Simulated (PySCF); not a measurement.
Core-level calculation, with input and output: CH₃F₃GeS

The run: core-level calculation of CH₃F₃GeS. Method and program: delta-SCF UKS B3LYP, pcX-2 on the ionised atom, pcseg-1 elsewhere, spin-free X2C (PySCF 2.14.0).

Figures and captions count atoms from 1; the log counts them from 0 in places.

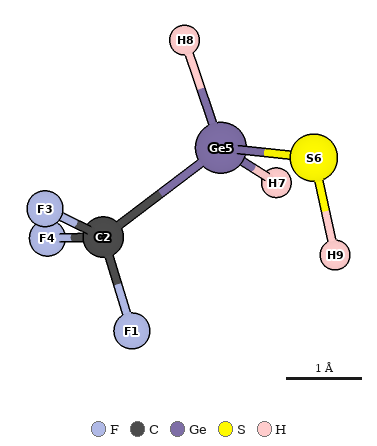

Fig. 1: The structure (ball-and-stick view, seen at a tilt; atoms are numbered from 1 in the order of the input). Sticks mark near contacts.

Input file:
```
{"job": {"kind": "xps", "xc": "B3LYP"}, "charge": 0, "multiplicity": 1}
F     -0.835065    -1.379318    -1.009779
C     -1.090756    -0.500019    -0.029800
F     -1.291161    -1.194666     1.090910
F     -2.241250     0.117102    -0.334496
Ge     0.398068     0.821248     0.153565
S      2.277099    -0.286486     0.526721
H      0.446067     1.630680    -1.149779
H      0.139215     1.689311     1.387782
H      2.255550    -0.914065    -0.669566
```

The first line tells a small driver script what to run in PySCF; the rest is the geometry in Å.

Launch command:
```bash
OMP_NUM_THREADS=1 python <driver script> task.json out
```

Output:
```
ground state, core basis on atom 0 (F), 147 functions
  cycle   1  E = -2832.79894926  |g| = 8.70e-01
  cycle   2  E = -2832.57911299  |g| = 1.45e+00
  cycle   3  E = -2832.93445015  |g| = 3.90e-02
  cycle   4  E = -2832.93465730  |g| = 2.79e-02
  cycle   5  E = -2832.93480493  |g| = 8.75e-03
  cycle   6  E = -2832.93482038  |g| = 2.08e-03
  cycle   7  E = -2832.93481810  |g| = 3.31e-04
  E(ground) = -2832.93857358 Eh
hole in F 1s of atom 0
  cycle   1  E = -2806.54755237  |g| = 2.60e+00
  cycle   2  E = -2805.66249449  |g| = 2.48e+00
  cycle   3  E = -2807.11346872  |g| = 7.81e-01
  cycle   4  E = -2807.38377889  |g| = 3.94e-01
  cycle   5  E = -2807.44192460  |g| = 1.12e-01
  cycle   6  E = -2807.44544278  |g| = 3.94e-02
  cycle   7  E = -2807.44600132  |g| = 7.56e-03
  cycle   8  E = -2807.44603482  |g| = 2.73e-03
  cycle   9  E = -2807.44603839  |g| = 7.75e-04
  cycle  10  E = -2807.44603666  |g| = 4.12e-04
  E(ion) = -2807.44998318 Eh   <S^2> = 0.7551   hole on atom = 1.000   binding energy = 693.580 eV
ground state, core basis on atom 1 (C), 147 functions
  cycle   1  E = -2832.89559703  |g| = 8.73e-02
  cycle   2  E = -2832.89421001  |g| = 1.21e-01
  cycle   3  E = -2832.89655120  |g| = 8.73e-03
  cycle   4  E = -2832.89656207  |g| = 2.81e-03
  cycle   5  E = -2832.89656689  |g| = 4.58e-04
  E(ground) = -2832.90064011 Eh
hole in C 1s of atom 1
  cycle   1  E = -2821.40984440  |g| = 1.51e+00
  cycle   2  E = -2814.36080757  |g| = 3.49e+00
  cycle   3  E = -2821.62858125  |g| = 7.31e-01
  cycle   4  E = -2821.90372749  |g| = 3.88e-01
  cycle   5  E = -2821.95457071  |g| = 1.42e-01
  cycle   6  E = -2821.96068535  |g| = 4.50e-02
  cycle   7  E = -2821.96136193  |g| = 1.32e-02
  cycle   8  E = -2821.96141899  |g| = 4.41e-03
  cycle   9  E = -2821.96143100  |g| = 1.25e-03
  cycle  10  E = -2821.96143374  |g| = 7.21e-04
  cycle  11  E = -2821.96143236  |g| = 2.45e-04
  E(ion) = -2821.96555530 Eh   <S^2> = 0.7622   hole on atom = 1.000   binding energy = 297.559 eV
ground state, core basis on atom 5 (S), 158 functions
  cycle   1  E = -2833.01821412  |g| = 2.24e-01
  cycle   2  E = -2833.01832084  |g| = 4.14e-02
  cycle   3  E = -2833.01832591  |g| = 3.15e-02
  cycle   4  E = -2833.01850339  |g| = 8.76e-03
  cycle   5  E = -2833.01851533  |g| = 1.53e-03
  cycle   6  E = -2833.01852075  |g| = 1.74e-04
  E(ground) = -2833.02248671 Eh
hole in S 1s of atom 5
  cycle   1  E = -2740.84486794  |g| = 5.14e+00
  cycle   2  E = -2741.27322469  |g| = 2.12e+00
  cycle   3  E = -2741.78888819  |g| = 7.38e-01
  cycle   4  E = -2742.01564680  |g| = 2.55e-01
  cycle   5  E = -2742.04507202  |g| = 9.71e-02
  cycle   6  E = -2742.04809725  |g| = 1.94e-02
  cycle   7  E = -2742.04821320  |g| = 6.20e-03
  cycle   8  E = -2742.04823119  |g| = 1.04e-03
  cycle   9  E = -2742.04823098  |g| = 4.69e-04
  E(ion) = -2742.05223557 Eh   <S^2> = 0.7515   hole on atom = 1.000   binding energy = 2475.427 eV
hole in S 2p of atom 5
  cycle   1  E = -2826.35147711  |g| = 1.52e+00
  cycle   2  E = -2826.36991565  |g| = 1.17e+00
  cycle   3  E = -2826.76171745  |g| = 1.87e-01
  cycle   4  E = -2826.77655217  |g| = 1.04e-01
  cycle   5  E = -2826.78036699  |g| = 3.67e-02
  cycle   6  E = -2826.78085981  |g| = 5.74e-03
  cycle   7  E = -2826.78087302  |g| = 9.19e-04
  cycle   8  E = -2826.78087344  |g| = 5.26e-04
  cycle   9  E = -2826.78087433  |g| = 1.24e-04
  E(ion) = -2826.78491683 Eh   <S^2> = 0.7518   hole on atom = 1.001   binding energy = 169.733 eV
  2p3/2 = 169.442 eV   2p1/2 = 170.672 eV
```

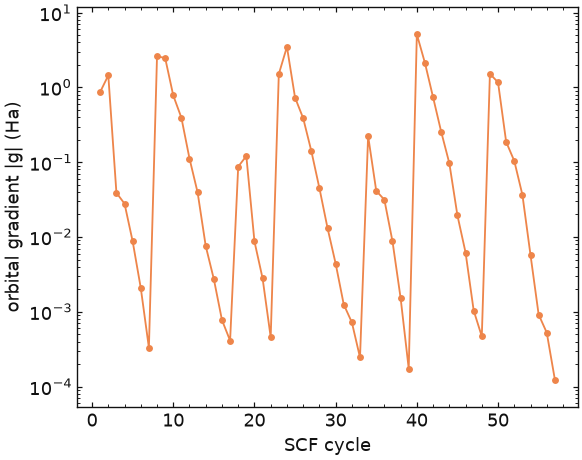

Fig. 2: Convergence of the self-consistent field: orbital gradient |g| against the SCF cycle. All cycles printed in the log are drawn one after another.

Summary:

- outcome: converged
- hardware: 1 CPU thread, shared host
- wall time: 30 s
- peak memory: 0.68 GiB

Hardware: one thread of Arm Neoverse V2. The machine was shared with other jobs.
